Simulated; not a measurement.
# Geometry relaxation of GeH₄Cl₂O₂ (part 1 of 2)

System: GeH₄Cl₂O₂.
Method: RKS B3LYP/def2-SVP.

The input holds or restrains some coordinates. It belongs to a series of runs on one base structure; here: pulled along the bonds that form and break, towards end A. Figures and captions count atoms from 1; the log counts them from 0 in places.

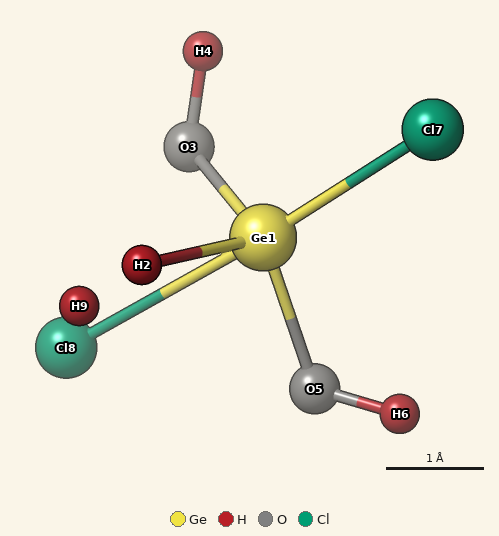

Fig. 1: The input geometry (ball-and-stick view, seen at a tilt; atoms are numbered from 1 in the order of the input). Sticks mark near contacts. Bond lengths as drawn: Cl–Ge 2.22 to 2.52 Å, Ge–H 1.90 Å, Ge–O 1.77 Å and H–O 1.01 Å.

Input
```yaml
crystal:
  periodic: [false, false, false]
  atoms:
    - { symbol: Ge, position_ang: [0.0, 0.0, 0.0] }
    - { symbol: H, position_ang: [0.0, 0.0, 1.9] }
    - { symbol: O, position_ang: [1.6691, 0.0, -0.5894] }
    - { symbol: H, position_ang: [1.9855, -0.9521, -0.7061] }
    - { symbol: O, position_ang: [-0.8337, 1.4443, -0.5894] }
    - { symbol: H, position_ang: [-1.7915, 1.2136, -0.8118] }
    - { symbol: Cl, position_ang: [-1.0456, -1.8115, -0.7393] }
    - { symbol: Cl, position_ang: [1.3216, 1.9931, 0.7946] }
    - { symbol: H, position_ang: [0.5417, 0.817, 1.9424] }
basis:
  gaussian: { orbitals: def2-SVP }
hamiltonian:
  xc: b3lyp
relax:
  f_tol: 0.15
  max_steps: 25
  restrain:
    - { distance: [0, 7], at: 3.42, k: 30.0 }
    - { distance: [8, 1], at: 1.86, k: 30.0 }
    - { distance: [0, 1], at: 1.55, k: 30.0 }
    - { distance: [8, 7], at: 1.37, k: 30.0 }
output:
  orbitals: {}
```

Run as:
```bash
dft run input.yaml --threads 4 --pin off --max-ram 5120MiB --backend cpu --events-out ev --progress --plain --runs-dir out
```

Log
```
The last accepted step is kept in [file] (removed where the run ends without a failure and the disk answers)
Engine: dft, x86_64-unknown-linux-gnu
Functional definition: B3LYP
  parameter a0 = 0.2
  parameter ax = 0.72
  parameter ac = 0.81
  exchange = (1 - a0 - ax)*slater_x + ax*b88_x + a0*exact_x
  correlation = (1 - ac)*vwn_rpa_c + ac*lyp_c
1181 factors; integrals over basis functions are off by at most 5.4e-4 eV
mean field evaluation 1: about -85695.3603 eV, gradient 7.5e1 eV
mean field evaluation 2: about -85632.8641 eV, gradient 1.8e2 eV
mean field evaluation 4: about -85705.6405 eV, gradient 9.1e0 eV
mean field evaluation 8: about -85705.8486 eV, gradient 3.1e-1 eV
mean field evaluation 16: about -85705.8489 eV, gradient 3.2e-5 eV
mean field -85705.84885988 eV, -3149.6318520897 hartree, gradient 3.2e-5 eV, S^2 0.000000; 0 other end points of the search recorded, 0 dependent functions left out
the calculation of the forces begins
reference -85705.84910188 eV, -3149.6318609832 hartree; 43, 43 occupied and 73, 73 virtual orbitals, 1181 factors
relax step   1: F+E_penalty+E_count = -85705.84885988 eV  Δ(F+E_penalty+E_count) = +0.000e0 eV  max|allowed force component| = 3.850e0 eV/Å  E_restraint = 28.59640559 eV  max|allowed force component, restraints' pulls added| = 3.126e1 eV/Å  Δτ_max = 0.0000 Å  (30 SCF iters, accepted)
  distance Ge 0 - Cl 7 = 2.5200 Å
  distance H 8 - H 1 = 0.9812 Å
  distance Ge 0 - H 1 = 1.9000 Å
  distance H 8 - Cl 7 = 1.8190 Å
these checks for a lower state are left out or cut short: starts, cluster_reference, orbital_swaps, neighbouring_geometries, increment
1181 factors; integrals over basis functions are off by at most 7.6e-4 eV
mean field -85706.60849721 eV, -3149.6597682467 hartree, gradient 1.3e-5 eV, S^2 0.000000; 0 other end points of the search recorded, 0 dependent functions left out
[... from here on the field's lines of each further geometry are left out, up to the last ...]
relax step   2: F+E_penalty+E_count = -85706.60849721 eV  Δ(F+E_penalty+E_count) = -7.596e-1 eV  max|allowed force component| = 3.063e0 eV/Å  E_restraint = 13.60328003 eV  max|allowed force component, restraints' pulls added| = 2.196e1 eV/Å  Δτ_max = 0.1910 Å  (35 SCF iters, accepted)
relax step   3: F+E_penalty+E_count = -85707.41350493 eV  Δ(F+E_penalty+E_count) = -8.050e-1 eV  max|allowed force component| = 3.813e0 eV/Å  E_restraint = 4.37276484 eV  max|allowed force component, restraints' pulls added| = 1.136e1 eV/Å  Δτ_max = 0.1961 Å  (29 SCF iters, accepted)
relax step   4: F+E_penalty+E_count = -85708.15403719 eV  Δ(F+E_penalty+E_count) = -7.405e-1 eV  max|allowed force component| = 3.616e0 eV/Å  E_restraint = 0.59507608 eV  max|allowed force component, restraints' pulls added| = 3.574e0 eV/Å  Δτ_max = 0.1949 Å  (29 SCF iters, accepted)
relax step   5: F+E_penalty+E_count = -85708.59973014 eV  Δ(F+E_penalty+E_count) = -4.457e-1 eV  max|allowed force component| = 1.614e0 eV/Å  E_restraint = 0.02328701 eV  max|allowed force component, restraints' pulls added| = 1.014e0 eV/Å  Δτ_max = 0.1940 Å  (30 SCF iters, accepted)
relax step   6: F+E_penalty+E_count = -85708.75728635 eV  Δ(F+E_penalty+E_count) = -1.576e-1 eV  max|allowed force component| = 1.119e0 eV/Å  E_restraint = 0.01663872 eV  max|allowed force component, restraints' pulls added| = 5.474e-1 eV/Å  Δτ_max = 0.2000 Å  (30 SCF iters, accepted)
relax step   7: F+E_penalty+E_count = -85708.80840479 eV  Δ(F+E_penalty+E_count) = -5.112e-2 eV  max|allowed force component| = 1.081e0 eV/Å  E_restraint = 0.01819160 eV  max|allowed force component, restraints' pulls added| = 3.109e-1 eV/Å  Δτ_max = 0.2000 Å  (29 SCF iters, accepted)
relax step   8: F+E_penalty+E_count = -85708.83546190 eV  Δ(F+E_penalty+E_count) = -2.706e-2 eV  max|allowed force component| = 1.087e0 eV/Å  E_restraint = 0.02401751 eV  max|allowed force component, restraints' pulls added| = 1.676e-1 eV/Å  Δτ_max = 0.2000 Å  (30 SCF iters, accepted)
relax step   9: F+E_penalty+E_count = -85708.85415970 eV  Δ(F+E_penalty+E_count) = -1.870e-2 eV  max|allowed force component| = 1.068e0 eV/Å  E_restraint = 0.01971953 eV  max|allowed force component, restraints' pulls added| = 2.832e-1 eV/Å  Δτ_max = 0.2000 Å  (30 SCF iters, accepted)
relax step  10: F+E_penalty+E_count = -85708.87511770 eV  Δ(F+E_penalty+E_count) = -2.096e-2 eV  max|allowed force component| = 9.887e-1 eV/Å  E_restraint = 0.02293149 eV  max|allowed force component, restraints' pulls added| = 8.665e-2 eV/Å  Δτ_max = 0.1638 Å  (29 SCF iters, accepted)
relax step  11: F+E_penalty+E_count = -85708.62037888 eV  Δ(F+E_penalty+E_count) = +2.547e-1 eV  max|allowed force component| = 3.570e0 eV/Å  E_restraint = 0.01009365 eV  max|allowed force component, restraints' pulls added| = 3.570e0 eV/Å  Δτ_max = 0.1950 Å  (35 SCF iters, rejected (line search))
relax step  12: F+E_penalty+E_count = -85708.85575823 eV  Δ(F+E_penalty+E_count) = +1.936e-2 eV  max|allowed force component| = 1.172e0 eV/Å  E_restraint = 0.01002501 eV  max|allowed force component, restraints' pulls added| = 6.975e-1 eV/Å  Δτ_max = 0.0969 Å  (30 SCF iters, rejected (line search))
relax step  13: F+E_penalty+E_count = -85708.87639781 eV  Δ(F+E_penalty+E_count) = -1.280e-3 eV  max|allowed force component| = 1.006e0 eV/Å  E_restraint = 0.01966994 eV  max|allowed force component, restraints' pulls added| = 1.824e-1 eV/Å  Δτ_max = 0.0468 Å  (29 SCF iters, accepted)
the calculation of the forces begins
reference -85708.88738727 eV, -3149.7435159115 hartree; 43, 43 occupied and 73, 73 virtual orbitals, 1181 factors
relax step  14: F+E_penalty+E_count = -85708.88713873 eV  Δ(F+E_penalty+E_count) = -1.074e-2 eV  max|allowed force component| = 9.165e-1 eV/Å  E_restraint = 0.02272510 eV  max|allowed force component, restraints' pulls added| = 1.111e-1 eV/Å  Δτ_max = 0.0999 Å  (30 SCF iters, accepted)
  distance Ge 0 - Cl 7 = 3.4278 Å
  distance H 8 - H 1 = 1.8651 Å
  distance Ge 0 - H 1 = 1.5423 Å
  distance H 8 - Cl 7 = 1.3330 Å
1181 factors; integrals over basis functions are off by at most 1.1e-3 eV
mean field evaluation 128: about -85708.8871 eV, gradient 2.6e-5 eV
```

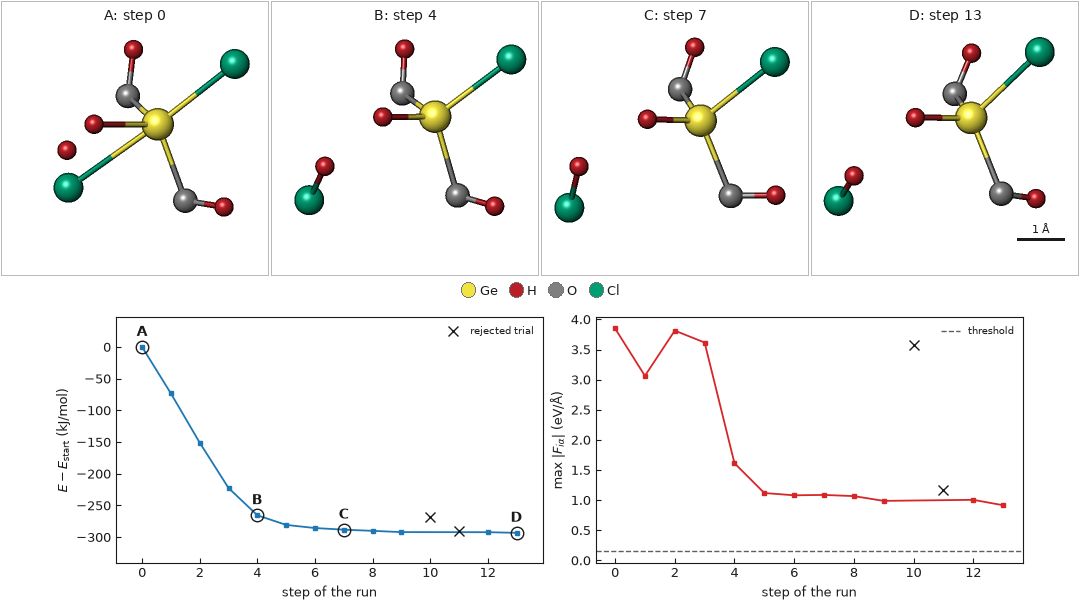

Fig. 2: Frames of the restrained relaxation (ball-and-stick view, seen at a tilt) above the curves, on which the letters mark them (the first geometry is step 0 here and step 1 in the log).

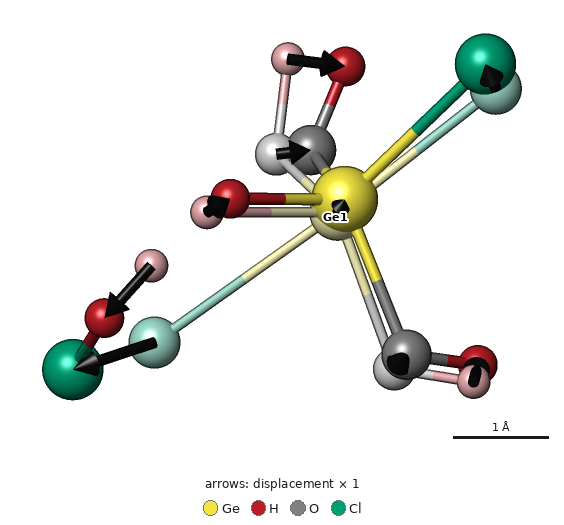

Fig. 3: Start (faint) and end (solid) with the displacements as black arrows, at true length (ball-and-stick view, seen at a tilt). The two geometries are laid on each other by the best rigid fit. Cl8 moves most after the best rigid fit: 1.00 Å. By element the largest moves are Cl 1.00 Å, H 0.79 Å, O 0.43 Å, Ge 0.21 Å. Among the contacts that change: Ge1–Cl8 2.520 → 3.428 Å, Cl8–H9 1.819 → 1.333 Å, Ge1–H2 1.900 → 1.542 Å, O3–H4 1.010 → 0.968 Å. New bonds form: Cl8–H9 (1.82 → 1.33 Å). Bonds break: Ge1–Cl8 (2.52 → 3.43 Å). Among the angles that change: H2–Ge1–O3 109.4° → 115.3°, O3–Ge1–Cl7 109.5° → 105.3°, H2–Ge1–O5 109.5° → 106.5°. The energy falls by 293.1 kJ/mol in 13 geometry steps. The largest force component goes from 3.8 to 0.92 eV/Å. The line search rejected the trial steps at points 10, 11 (counted from 0) and went back. (Atoms are counted from 1 in the order of the input.)

```
mean field -85708.88713873 eV, -3149.7435067780 hartree, gradient 9.9e-6 eV, S^2 0.000000; 1 other end points of the search recorded, 0 dependent functions left out
the calculation of the forces begins
reference -85708.88738727 eV, -3149.7435159115 hartree; 43, 43 occupied and 73, 73 virtual orbitals, 1181 factors
Total energy: -85708.88738727 eV, -3149.7435159115 hartree
Atom 0 at    -0.093628    -0.181852     0.055889 Å, force    -0.084565    -0.152668     0.174569 eV/Å
Atom 1 at     0.066178    -0.105602     1.587959 Å, force    -0.086873    -0.152316    -0.287635 eV/Å
Atom 2 at     1.418183    -0.169186    -0.863217 Å, force    -0.008436    -0.001910    -0.004968 eV/Å
Atom 3 at     1.610576    -1.042861    -1.232856 Å, force     0.009673     0.000998    -0.013470 eV/Å
Atom 4 at    -1.123890     1.169678    -0.407446 Å, force    -0.012418    -0.056245    -0.111103 eV/Å
Atom 5 at    -1.258011     1.220206    -1.366358 Å, force     0.013223     0.048356     0.086508 eV/Å
Atom 6 at    -1.054133    -2.080374    -0.440407 Å, force    -0.001105    -0.003623    -0.000124 eV/Å
Atom 7 at     1.540502     2.386696     1.631394 Å, force    -0.581408    -0.599122     0.632010 eV/Å
Atom 8 at     0.741322     1.507697     2.236041 Å, force     0.751910     0.916530    -0.475787 eV/Å
Dipole moment:     0.003560    -0.219905    -0.059707 e Å
```

Trajectory as extended XYZ (Å, eV, eV/Å), 14 frames, from step=1 to step=14
```
9
Properties=species:S:1:pos:R:3:forces:R:3 step=1 energy=-85705.84886
Ge    0.0000    0.0000    0.0000    0.6929   1.1578   0.1322
H     0.0000    0.0000    1.9000   -0.0480  -0.1139  -0.7026
O     1.6691    0.0000   -0.5894    0.4595  -3.8497  -0.7391
H     1.9855   -0.9521   -0.7061   -0.3139   1.3634  -0.2333
O    -0.8337    1.4443   -0.5894   -2.8641  -1.2311  -0.5188
H    -1.7915    1.2136   -0.8118    1.4051   0.4689   0.0939
Cl   -1.0456   -1.8115   -0.7393    0.2003   0.3941   0.4299
Cl    1.3216    1.9931    0.7946    0.0837   1.2168   2.7200
H     0.5417    0.8170    1.9424    0.3844   0.5937  -1.1820
9
Properties=species:S:1:pos:R:3:forces:R:3 step=2 energy=-85706.60850
Ge   -0.0605   -0.0921    0.0089    1.3398   1.9684   0.8915
H    -0.0700   -0.1059    1.8215   -0.0532  -0.1113  -1.7178
O     1.6523   -0.0240   -0.5856   -0.7313  -2.2571  -0.1174
H     1.9863   -0.9492   -0.7096   -0.2543   0.7864  -0.0916
O    -0.8440    1.4217   -0.5852   -1.3485  -1.4985  -0.0509
H    -1.7880    1.2167   -0.8134    0.8698   0.2692   0.0894
Cl   -1.0504   -1.8192   -0.7397   -0.3889  -0.6223  -0.1482
Cl    1.3777    2.0853    0.9101   -0.7602  -0.5571   3.0630
H     0.6438    0.9711    1.8941    1.3267   2.0222  -1.9179
```

The B3LYP/def2-SVP relaxation behind this (9 atoms in its input) took 27 s of wall time on 4 threads of AMD EPYC 7B13 (Zen 3), with a peak memory of 0.32 GiB. The host was shared, so the time is rough. The program was a development build.
